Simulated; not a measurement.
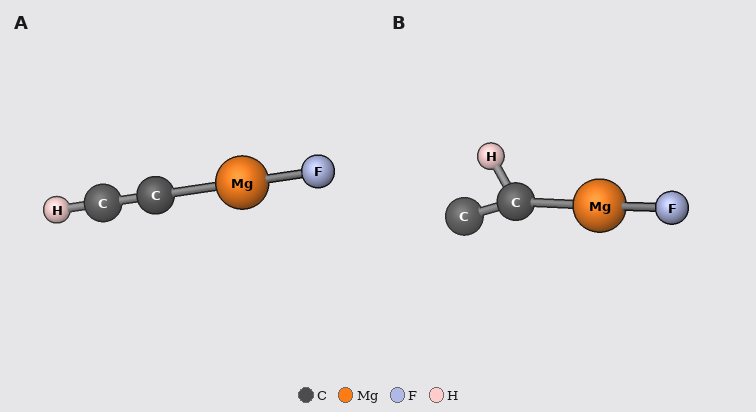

2 stationary structures of one formula. Geometries: PBE0-D4/def2-TZVP. Electronic energies: RHF-CCSD(T) (frozen core)/def2-TZVPP, without zero-point energy. No frequency run is at hand to confirm each as a minimum.

Question: Rank them by energy, lowest first.

Answer: A is lowest (C∞v); B lies 180.1 kJ/mol above it.

Of two timed runs behind this (CCSD(T)/def2-TZVPP; inputs of 5 atoms), the shorter took 5.5 s of wall time and the longer 7.5 s, on 2 threads of Intel Xeon 6975P-C. The hosts were shared with other jobs. The program was a development build.
